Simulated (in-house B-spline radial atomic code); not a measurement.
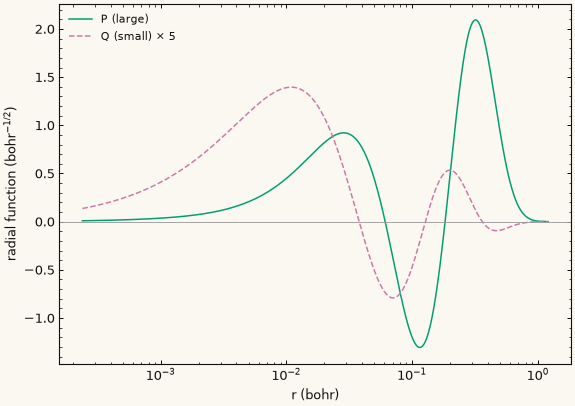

Po⁵³⁺ (Z = 84, 31 electrons) in the configuration [Ar] 3d10 4s1 4p2 (open shells shared over both j by 2j + 1). Theory: Dirac-Hartree-Fock, average of configuration, Fermi nucleus, basis-set limit (computed with an in-house B-spline radial code).

```
Z = 84
electrons = 31.0
configuration = [Ar] 3d10 4s1 4p2
hamiltonian = dirac
method = hf
spin_polarised = False
nucleus = fermi
rms_radius = 5.5628
mass_number = 209
atomic_mass = 208.982430361
speed_of_light = 137.035999084
```

The plot shows the large and small radial components of one occupied spinor.

Which spinor (n, l, j) is it?

Answer. It is 4p1/2. The spinor has κ = 1: the large component has l = 1 and 2 radial nodes (r = 0.0611 and 0.183 bohr), the small one has l = 0. The small component carries 0.37 % of the norm; ⟨r⟩ = 0.323 bohr and the eigenvalue is −3269 eV. The nodes of P give n − l − 1 and its extent picks the shell; Q has as many nodes as P for κ < 0 and one more for κ > 0.

Time and hardware: the run behind this took 0.4 s of wall time on one thread (processor not recorded).
